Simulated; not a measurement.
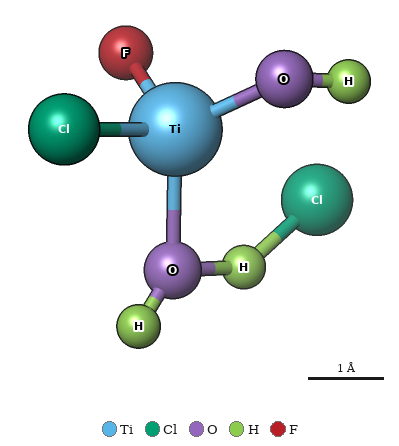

**Figure 1.** The input geometry (ball-and-stick view, seen at a tilt). Sticks mark near contacts. Bond lengths as drawn: Cl–H 1.52 Å, Cl–Ti 2.20 Å, F–Ti 1.74 Å, H–O 0.97 to 1.25 Å and O–Ti 1.76 to 1.92 Å.

# Molecular dynamics of TiH3Cl2O2F (part 1 of 3)

TiH3Cl2O2F, computed with RKS B3LYP/def2-SVP.

It belongs to a series of runs on one base structure; here: dynamics from the highest image of the converged band.

Input file:
```yaml
crystal:
  periodic: [false, false, false]
  atoms:
    - { symbol: Ti, position_ang: [0.13829, 0.383027, -0.171178] }
    - { symbol: Cl, position_ang: [1.192935, -0.608197, 2.285678] }
    - { symbol: O, position_ang: [1.533937, -0.480376, -0.802114] }
    - { symbol: H, position_ang: [2.087764, -1.047742, -0.240455] }
    - { symbol: Cl, position_ang: [-0.442041, 1.786714, -1.767104] }
    - { symbol: F, position_ang: [-1.232477, -0.659844, 0.052626] }
    - { symbol: O, position_ang: [0.431541, 1.680264, 1.213839] }
    - { symbol: H, position_ang: [0.402722, 2.646678, 1.240808] }
    - { symbol: H, position_ang: [0.890427, 0.854977, 2.030199] }
basis:
  gaussian: { orbitals: def2-SVP }
hamiltonian:
  xc: b3lyp
md:
  timestep: 0.5
  n_steps: 200
  ensemble: nve
  temperature: 100.0
  initial_velocities: maxwell_boltzmann
  seed: 10943
```

Run as:
```bash
dft run input.yaml --threads 4 --pin off --max-ram 5120MiB --backend cpu --events-out ev --progress --plain --runs-dir out
```

Output:
```
Engine: dft, aarch64-unknown-linux-gnu
Functional definition: B3LYP
  parameter a0 = 0.2
  parameter ax = 0.72
  parameter ac = 0.81
  exchange = (1 - a0 - ax)*slater_x + ax*b88_x + a0*exact_x
  correlation = (1 - ac)*vwn_rpa_c + ac*lyp_c
1333 factors; integrals over basis functions are off by at most 2.4e-4 eV
mean field evaluation 1: about -54998.9453 eV, gradient 8.5e1 eV
mean field evaluation 2: about -54634.0291 eV, gradient 4.3e2 eV
mean field evaluation 4: about -55008.1239 eV, gradient 4.4e1 eV
mean field evaluation 8: about -55012.2114 eV, gradient 2.5e-1 eV
mean field evaluation 16: about -55012.2478 eV, gradient 7.1e-4 eV
mean field -55012.24775297 eV, -2021.6628162808 hartree, gradient 2.7e-5 eV, S^2 0.000000; 0 other end points of the search recorded, 0 dependent functions left out
the calculation of the forces begins
reference -55012.24811297 eV, -2021.6628295105 hartree; 42, 42 occupied and 82, 82 virtual orbitals, 1333 factors
md step     0: t =     0.00 fs  T =   100.0 K  F+E_penalty+E_count = -55012.24775297 eV  E_kin = 0.090482 eV  conserved = -55012.15727097 eV  (32 SCF iters)
these checks for a lower state are left out or cut short: starts, cluster_reference, orbital_swaps, neighbouring_geometries, increment
1333 factors; integrals over basis functions are off by at most 2.4e-4 eV
mean field -55012.24769350 eV, -2021.6628140954 hartree, gradient 1.2e-5 eV, S^2 0.000000; 0 other end points of the search recorded, 0 dependent functions left out
the calculation of the forces begins
reference -55012.24805346 eV, -2021.6628273238 hartree; 42, 42 occupied and 82, 82 virtual orbitals, 1333 factors
md step     1: t =     0.50 fs  T =    99.9 K  F+E_penalty+E_count = -55012.24769350 eV  E_kin = 0.090429 eV  conserved = -55012.15726467 eV  (29 SCF iters)
[... from here on the SCF iterations and repeated set-up lines of each step are left out, up to the last step ...]
md step     2: t =     1.00 fs  T =    99.4 K  F+E_penalty+E_count = -55012.24722407 eV  E_kin = 0.089974 eV  conserved = -55012.15725025 eV  (29 SCF iters)
md step     3: t =     1.50 fs  T =    98.7 K  F+E_penalty+E_count = -55012.24656277 eV  E_kin = 0.089328 eV  conserved = -55012.15723498 eV  (29 SCF iters)
md step     4: t =     2.00 fs  T =    98.1 K  F+E_penalty+E_count = -55012.24594530 eV  E_kin = 0.088719 eV  conserved = -55012.15722601 eV  (28 SCF iters)
md step     5: t =     2.50 fs  T =    97.6 K  F+E_penalty+E_count = -55012.24550943 eV  E_kin = 0.088282 eV  conserved = -55012.15722768 eV  (28 SCF iters)
md step     6: t =     3.00 fs  T =    97.2 K  F+E_penalty+E_count = -55012.24523099 eV  E_kin = 0.087993 eV  conserved = -55012.15723819 eV  (28 SCF iters)
md step     7: t =     3.50 fs  T =    96.9 K  F+E_penalty+E_count = -55012.24495201 eV  E_kin = 0.087701 eV  conserved = -55012.15725147 eV  (29 SCF iters)
md step     8: t =     4.00 fs  T =    96.4 K  F+E_penalty+E_count = -55012.24447980 eV  E_kin = 0.087221 eV  conserved = -55012.15725848 eV  (29 SCF iters)
md step     9: t =     4.50 fs  T =    95.5 K  F+E_penalty+E_count = -55012.24370889 eV  E_kin = 0.086453 eV  conserved = -55012.15725571 eV  (29 SCF iters)
md step    10: t =     5.00 fs  T =    94.4 K  F+E_penalty+E_count = -55012.24268688 eV  E_kin = 0.085443 eV  conserved = -55012.15724374 eV  (29 SCF iters)
md step    11: t =     5.50 fs  T =    93.3 K  F+E_penalty+E_count = -55012.24160393 eV  E_kin = 0.084376 eV  conserved = -55012.15722791 eV  (29 SCF iters)
md step    12: t =     6.00 fs  T =    92.3 K  F+E_penalty+E_count = -55012.24071015 eV  E_kin = 0.083495 eV  conserved = -55012.15721530 eV  (29 SCF iters)
md step    13: t =     6.50 fs  T =    91.7 K  F+E_penalty+E_count = -55012.24020553 eV  E_kin = 0.082994 eV  conserved = -55012.15721134 eV  (29 SCF iters)
md step    14: t =     7.00 fs  T =    91.7 K  F+E_penalty+E_count = -55012.24015444 eV  E_kin = 0.082937 eV  conserved = -55012.15721773 eV  (29 SCF iters)
md step    15: t =     7.50 fs  T =    92.0 K  F+E_penalty+E_count = -55012.24046061 eV  E_kin = 0.083229 eV  conserved = -55012.15723130 eV  (29 SCF iters)
md step    16: t =     8.00 fs  T =    92.5 K  F+E_penalty+E_count = -55012.24091484 eV  E_kin = 0.083669 eV  conserved = -55012.15724576 eV  (29 SCF iters)
md step    17: t =     8.50 fs  T =    92.9 K  F+E_penalty+E_count = -55012.24129343 eV  E_kin = 0.084039 eV  conserved = -55012.15725463 eV  (29 SCF iters)
md step    18: t =     9.00 fs  T =    93.1 K  F+E_penalty+E_count = -55012.24146276 eV  E_kin = 0.084209 eV  conserved = -55012.15725383 eV  (29 SCF iters)
md step    19: t =     9.50 fs  T =    93.1 K  F+E_penalty+E_count = -55012.24144121 eV  E_kin = 0.084196 eV  conserved = -55012.15724482 eV  (29 SCF iters)
md step    20: t =    10.00 fs  T =    93.0 K  F+E_penalty+E_count = -55012.24137991 eV  E_kin = 0.084147 eV  conserved = -55012.15723297 eV  (29 SCF iters)
md step    21: t =    10.50 fs  T =    93.1 K  F+E_penalty+E_count = -55012.24147211 eV  E_kin = 0.084246 eV  conserved = -55012.15722645 eV  (29 SCF iters)
md step    22: t =    11.00 fs  T =    93.5 K  F+E_penalty+E_count = -55012.24183188 eV  E_kin = 0.084601 eV  conserved = -55012.15723042 eV  (33 SCF iters)
md step    23: t =    11.50 fs  T =    94.1 K  F+E_penalty+E_count = -55012.24241556 eV  E_kin = 0.085171 eV  conserved = -55012.15724417 eV  (36 SCF iters)
md step    24: t =    12.00 fs  T =    94.8 K  F+E_penalty+E_count = -55012.24303306 eV  E_kin = 0.085772 eV  conserved = -55012.15726104 eV  (36 SCF iters)
md step    25: t =    12.50 fs  T =    95.2 K  F+E_penalty+E_count = -55012.24344770 eV  E_kin = 0.086175 eV  conserved = -55012.15727233 eV  (36 SCF iters)
md step    26: t =    13.00 fs  T =    95.3 K  F+E_penalty+E_count = -55012.24350962 eV  E_kin = 0.086238 eV  conserved = -55012.15727170 eV  (36 SCF iters)
md step    27: t =    13.50 fs  T =    95.0 K  F+E_penalty+E_count = -55012.24325228 eV  E_kin = 0.085994 eV  conserved = -55012.15725825 eV  (29 SCF iters)
md step    28: t =    14.00 fs  T =    94.7 K  F+E_penalty+E_count = -55012.24290403 eV  E_kin = 0.085667 eV  conserved = -55012.15723708 eV  (29 SCF iters)
md step    29: t =    14.50 fs  T =    94.6 K  F+E_penalty+E_count = -55012.24281095 eV  E_kin = 0.085595 eV  conserved = -55012.15721615 eV  (29 SCF iters)
md step    30: t =    15.00 fs  T =    95.2 K  F+E_penalty+E_count = -55012.24331080 eV  E_kin = 0.086108 eV  conserved = -55012.15720299 eV  (29 SCF iters)
md step    31: t =    15.50 fs  T =    96.6 K  F+E_penalty+E_count = -55012.24461264 eV  E_kin = 0.087410 eV  conserved = -55012.15720231 eV  (28 SCF iters)
md step    32: t =    16.00 fs  T =    98.9 K  F+E_penalty+E_count = -55012.24672821 eV  E_kin = 0.089515 eV  conserved = -55012.15721337 eV  (28 SCF iters)
md step    33: t =    16.50 fs  T =   102.0 K  F+E_penalty+E_count = -55012.24948225 eV  E_kin = 0.092251 eV  conserved = -55012.15723121 eV  (28 SCF iters)
md step    34: t =    17.00 fs  T =   105.4 K  F+E_penalty+E_count = -55012.25259099 eV  E_kin = 0.095342 eV  conserved = -55012.15724879 eV  (28 SCF iters)
md step    35: t =    17.50 fs  T =   108.9 K  F+E_penalty+E_count = -55012.25577288 eV  E_kin = 0.098513 eV  conserved = -55012.15726027 eV  (28 SCF iters)
md step    36: t =    18.00 fs  T =   112.3 K  F+E_penalty+E_count = -55012.25883972 eV  E_kin = 0.101576 eV  conserved = -55012.15726389 eV  (28 SCF iters)
md step    37: t =    18.50 fs  T =   115.5 K  F+E_penalty+E_count = -55012.26172447 eV  E_kin = 0.104462 eV  conserved = -55012.15726277 eV  (28 SCF iters)
md step    38: t =    19.00 fs  T =   118.4 K  F+E_penalty+E_count = -55012.26443464 eV  E_kin = 0.107172 eV  conserved = -55012.15726261 eV  (28 SCF iters)
md step    39: t =    19.50 fs  T =   121.2 K  F+E_penalty+E_count = -55012.26696481 eV  E_kin = 0.109697 eV  conserved = -55012.15726809 eV  (28 SCF iters)
md step    40: t =    20.00 fs  T =   123.7 K  F+E_penalty+E_count = -55012.26922789 eV  E_kin = 0.111949 eV  conserved = -55012.15727904 eV  (28 SCF iters)
md step    41: t =    20.50 fs  T =   125.7 K  F+E_penalty+E_count = -55012.27105798 eV  E_kin = 0.113768 eV  conserved = -55012.15729028 eV  (29 SCF iters)
md step    42: t =    21.00 fs  T =   127.1 K  F+E_penalty+E_count = -55012.27229007 eV  E_kin = 0.114996 eV  conserved = -55012.15729437 eV  (29 SCF iters)
md step    43: t =    21.50 fs  T =   127.7 K  F+E_penalty+E_count = -55012.27287319 eV  E_kin = 0.115587 eV  conserved = -55012.15728605 eV  (28 SCF iters)
md step    44: t =    22.00 fs  T =   127.9 K  F+E_penalty+E_count = -55012.27295008 eV  E_kin = 0.115684 eV  conserved = -55012.15726558 eV  (28 SCF iters)
md step    45: t =    22.50 fs  T =   127.8 K  F+E_penalty+E_count = -55012.27285430 eV  E_kin = 0.115616 eV  conserved = -55012.15723820 eV  (33 SCF iters)
md step    46: t =    23.00 fs  T =   128.0 K  F+E_penalty+E_count = -55012.27302318 eV  E_kin = 0.115810 eV  conserved = -55012.15721295 eV  (28 SCF iters)
md step    47: t =    23.50 fs  T =   128.9 K  F+E_penalty+E_count = -55012.27385828 eV  E_kin = 0.116660 eV  conserved = -55012.15719825 eV  (28 SCF iters)
md step    48: t =    24.00 fs  T =   130.8 K  F+E_penalty+E_count = -55012.27559267 eV  E_kin = 0.118394 eV  conserved = -55012.15719912 eV  (28 SCF iters)
md step    49: t =    24.50 fs  T =   133.7 K  F+E_penalty+E_count = -55012.27821261 eV  E_kin = 0.120997 eV  conserved = -55012.15721536 eV  (29 SCF iters)
md step    50: t =    25.00 fs  T =   137.3 K  F+E_penalty+E_count = -55012.28146140 eV  E_kin = 0.124220 eV  conserved = -55012.15724189 eV  (29 SCF iters)
md step    51: t =    25.50 fs  T =   141.1 K  F+E_penalty+E_count = -55012.28492109 eV  E_kin = 0.127650 eV  conserved = -55012.15727062 eV  (29 SCF iters)
md step    52: t =    26.00 fs  T =   144.6 K  F+E_penalty+E_count = -55012.28814058 eV  E_kin = 0.130847 eV  conserved = -55012.15729366 eV  (36 SCF iters)
md step    53: t =    26.50 fs  T =   147.5 K  F+E_penalty+E_count = -55012.29076151 eV  E_kin = 0.133455 eV  conserved = -55012.15730622 eV  (36 SCF iters)
md step    54: t =    27.00 fs  T =   149.5 K  F+E_penalty+E_count = -55012.29259594 eV  E_kin = 0.135288 eV  conserved = -55012.15730773 eV  (36 SCF iters)
md step    55: t =    27.50 fs  T =   150.7 K  F+E_penalty+E_count = -55012.29363457 eV  E_kin = 0.136333 eV  conserved = -55012.15730110 eV  (36 SCF iters)
md step    56: t =    28.00 fs  T =   151.1 K  F+E_penalty+E_count = -55012.29399953 eV  E_kin = 0.136709 eV  conserved = -55012.15729039 eV  (35 SCF iters)
md step    57: t =    28.50 fs  T =   151.0 K  F+E_penalty+E_count = -55012.29388189 eV  E_kin = 0.136604 eV  conserved = -55012.15727763 eV  (29 SCF iters)
md step    58: t =    29.00 fs  T =   150.6 K  F+E_penalty+E_count = -55012.29350585 eV  E_kin = 0.136243 eV  conserved = -55012.15726294 eV  (29 SCF iters)
md step    59: t =    29.50 fs  T =   150.2 K  F+E_penalty+E_count = -55012.29312533 eV  E_kin = 0.135880 eV  conserved = -55012.15724567 eV  (28 SCF iters)
md step    60: t =    30.00 fs  T =   150.1 K  F+E_penalty+E_count = -55012.29302819 eV  E_kin = 0.135801 eV  conserved = -55012.15722758 eV  (28 SCF iters)
md step    61: t =    30.50 fs  T =   150.6 K  F+E_penalty+E_count = -55012.29350820 eV  E_kin = 0.136294 eV  conserved = -55012.15721376 eV  (28 SCF iters)
md step    62: t =    31.00 fs  T =   152.1 K  F+E_penalty+E_count = -55012.29479061 eV  E_kin = 0.137581 eV  conserved = -55012.15720988 eV  (28 SCF iters)
md step    63: t =    31.50 fs  T =   154.4 K  F+E_penalty+E_count = -55012.29694010 eV  E_kin = 0.139720 eV  conserved = -55012.15722035 eV  (28 SCF iters)
md step    64: t =    32.00 fs  T =   157.5 K  F+E_penalty+E_count = -55012.29979455 eV  E_kin = 0.142550 eV  conserved = -55012.15724504 eV  (28 SCF iters)
md step    65: t =    32.50 fs  T =   161.0 K  F+E_penalty+E_count = -55012.30296760 eV  E_kin = 0.145689 eV  conserved = -55012.15727872 eV  (28 SCF iters)
md step    66: t =    33.00 fs  T =   164.3 K  F+E_penalty+E_count = -55012.30592955 eV  E_kin = 0.148617 eV  conserved = -55012.15731228 eV  (28 SCF iters)
md step    67: t =    33.50 fs  T =   166.7 K  F+E_penalty+E_count = -55012.30814667 eV  E_kin = 0.150811 eV  conserved = -55012.15733600 eV  (33 SCF iters)
md step    68: t =    34.00 fs  T =   167.9 K  F+E_penalty+E_count = -55012.30923677 eV  E_kin = 0.151895 eV  conserved = -55012.15734192 eV  (28 SCF iters)
md step    69: t =    34.50 fs  T =   167.7 K  F+E_penalty+E_count = -55012.30909621 eV  E_kin = 0.151770 eV  conserved = -55012.15732664 eV  (28 SCF iters)
md step    70: t =    35.00 fs  T =   166.5 K  F+E_penalty+E_count = -55012.30795555 eV  E_kin = 0.150663 eV  conserved = -55012.15729285 eV  (28 SCF iters)
md step    71: t =    35.50 fs  T =   164.8 K  F+E_penalty+E_count = -55012.30633746 eV  E_kin = 0.149088 eV  conserved = -55012.15724965 eV  (28 SCF iters)
md step    72: t =    36.00 fs  T =   163.2 K  F+E_penalty+E_count = -55012.30491539 eV  E_kin = 0.147706 eV  conserved = -55012.15720972 eV  (28 SCF iters)
md step    73: t =    36.50 fs  T =   162.6 K  F+E_penalty+E_count = -55012.30431193 eV  E_kin = 0.147126 eV  conserved = -55012.15718566 eV  (28 SCF iters)
md step    74: t =    37.00 fs  T =   163.3 K  F+E_penalty+E_count = -55012.30490241 eV  E_kin = 0.147717 eV  conserved = -55012.15718494 eV  (28 SCF iters)
md step    75: t =    37.50 fs  T =   165.2 K  F+E_penalty+E_count = -55012.30669861 eV  E_kin = 0.149492 eV  conserved = -55012.15720701 eV  (28 SCF iters)
md step    76: t =    38.00 fs  T =   168.1 K  F+E_penalty+E_count = -55012.30935629 eV  E_kin = 0.152112 eV  conserved = -55012.15724451 eV  (29 SCF iters)
md step    77: t =    38.50 fs  T =   171.3 K  F+E_penalty+E_count = -55012.31229431 eV  E_kin = 0.155009 eV  conserved = -55012.15728544 eV  (29 SCF iters)
md step    78: t =    39.00 fs  T =   174.1 K  F+E_penalty+E_count = -55012.31487622 eV  E_kin = 0.157557 eV  conserved = -55012.15731912 eV  (29 SCF iters)
md step    79: t =    39.50 fs  T =   176.0 K  F+E_penalty+E_count = -55012.31658212 eV  E_kin = 0.159244 eV  conserved = -55012.15733816 eV  (29 SCF iters)
md step    80: t =    40.00 fs  T =   176.6 K  F+E_penalty+E_count = -55012.31712712 eV  E_kin = 0.159788 eV  conserved = -55012.15733948 eV  (29 SCF iters)
md step    81: t =    40.50 fs  T =   175.9 K  F+E_penalty+E_count = -55012.31650925 eV  E_kin = 0.159185 eV  conserved = -55012.15732403 eV  (29 SCF iters)
md step    82: t =    41.00 fs  T =   174.3 K  F+E_penalty+E_count = -55012.31499178 eV  E_kin = 0.157696 eV  conserved = -55012.15729615 eV  (29 SCF iters)
md step    83: t =    41.50 fs  T =   172.2 K  F+E_penalty+E_count = -55012.31303190 eV  E_kin = 0.155769 eV  conserved = -55012.15726241 eV  (29 SCF iters)
md step    84: t =    42.00 fs  T =   170.1 K  F+E_penalty+E_count = -55012.31117069 eV  E_kin = 0.153939 eV  conserved = -55012.15723129 eV  (28 SCF iters)
md step    85: t =    42.50 fs  T =   168.8 K  F+E_penalty+E_count = -55012.30990119 eV  E_kin = 0.152690 eV  conserved = -55012.15721072 eV  (29 SCF iters)
md step    86: t =    43.00 fs  T =   168.4 K  F+E_penalty+E_count = -55012.30954679 eV  E_kin = 0.152341 eV  conserved = -55012.15720577 eV  (29 SCF iters)
md step    87: t =    43.50 fs  T =   169.1 K  F+E_penalty+E_count = -55012.31018504 eV  E_kin = 0.152968 eV  conserved = -55012.15721678 eV  (29 SCF iters)
md step    88: t =    44.00 fs  T =   170.6 K  F+E_penalty+E_count = -55012.31164138 eV  E_kin = 0.154401 eV  conserved = -55012.15724019 eV  (29 SCF iters)
md step    89: t =    44.50 fs  T =   172.7 K  F+E_penalty+E_count = -55012.31354652 eV  E_kin = 0.156277 eV  conserved = -55012.15726963 eV  (29 SCF iters)
md step    90: t =    45.00 fs  T =   174.8 K  F+E_penalty+E_count = -55012.31543217 eV  E_kin = 0.158134 eV  conserved = -55012.15729857 eV  (29 SCF iters)
md step    91: t =    45.50 fs  T =   176.3 K  F+E_penalty+E_count = -55012.31683258 eV  E_kin = 0.159511 eV  conserved = -55012.15732131 eV  (33 SCF iters)
md step    92: t =    46.00 fs  T =   176.9 K  F+E_penalty+E_count = -55012.31737724 eV  E_kin = 0.160044 eV  conserved = -55012.15733288 eV  (29 SCF iters)
md step    93: t =    46.50 fs  T =   176.3 K  F+E_penalty+E_count = -55012.31687284 eV  E_kin = 0.159544 eV  conserved = -55012.15732920 eV  (29 SCF iters)
md step    94: t =    47.00 fs  T =   174.7 K  F+E_penalty+E_count = -55012.31536822 eV  E_kin = 0.158059 eV  conserved = -55012.15730874 eV  (29 SCF iters)
md step    95: t =    47.50 fs  T =   172.3 K  F+E_penalty+E_count = -55012.31317925 eV  E_kin = 0.155905 eV  conserved = -55012.15727424 eV  (29 SCF iters)
md step    96: t =    48.00 fs  T =   169.8 K  F+E_penalty+E_count = -55012.31084666 eV  E_kin = 0.153614 eV  conserved = -55012.15723298 eV  (30 SCF iters)
md step    97: t =    48.50 fs  T =   167.8 K  F+E_penalty+E_count = -55012.30901808 eV  E_kin = 0.151822 eV  conserved = -55012.15719594 eV  (30 SCF iters)
md step    98: t =    49.00 fs  T =   167.0 K  F+E_penalty+E_count = -55012.30827489 eV  E_kin = 0.151100 eV  conserved = -55012.15717439 eV  (29 SCF iters)
md step    99: t =    49.50 fs  T =   167.7 K  F+E_penalty+E_count = -55012.30895440 eV  E_kin = 0.151778 eV  conserved = -55012.15717634 eV  (29 SCF iters)
md step   100: t =    50.00 fs  T =   170.0 K  F+E_penalty+E_count = -55012.31102531 eV  E_kin = 0.153822 eV  conserved = -55012.15720315 eV  (29 SCF iters)
md step   101: t =    50.50 fs  T =   173.3 K  F+E_penalty+E_count = -55012.31406501 eV  E_kin = 0.156816 eV  conserved = -55012.15724895 eV  (29 SCF iters)
md step   102: t =    51.00 fs  T =   176.9 K  F+E_penalty+E_count = -55012.31735598 eV  E_kin = 0.160055 eV  conserved = -55012.15730112 eV  (29 SCF iters)
md step   103: t =    51.50 fs  T =   179.9 K  F+E_penalty+E_count = -55012.32008680 eV  E_kin = 0.162743 eV  conserved = -55012.15734366 eV  (30 SCF iters)
md step   104: t =    52.00 fs  T =   181.5 K  F+E_penalty+E_count = -55012.32160447 eV  E_kin = 0.164242 eV  conserved = -55012.15736204 eV  (30 SCF iters)
md step   105: t =    52.50 fs  T =   181.6 K  F+E_penalty+E_count = -55012.32163937 eV  E_kin = 0.164291 eV  conserved = -55012.15734877 eV  (30 SCF iters)
md step   106: t =    53.00 fs  T =   180.3 K  F+E_penalty+E_count = -55012.32041828 eV  E_kin = 0.163111 eV  conserved = -55012.15730706 eV  (30 SCF iters)
md step   107: t =    53.50 fs  T =   178.3 K  F+E_penalty+E_count = -55012.31860942 eV  E_kin = 0.161359 eV  conserved = -55012.15725067 eV  (29 SCF iters)
md step   108: t =    54.00 fs  T =   176.7 K  F+E_penalty+E_count = -55012.31710321 eV  E_kin = 0.159904 eV  conserved = -55012.15719959 eV  (28 SCF iters)
```

Run time: the B3LYP/def2-SVP dynamics run behind this (9 atoms in its input) took 9.4 min of wall time on 4 threads of Arm Neoverse V1, with a peak memory of 0.36 GiB. The host was shared, so the time is rough. The program was a development build.
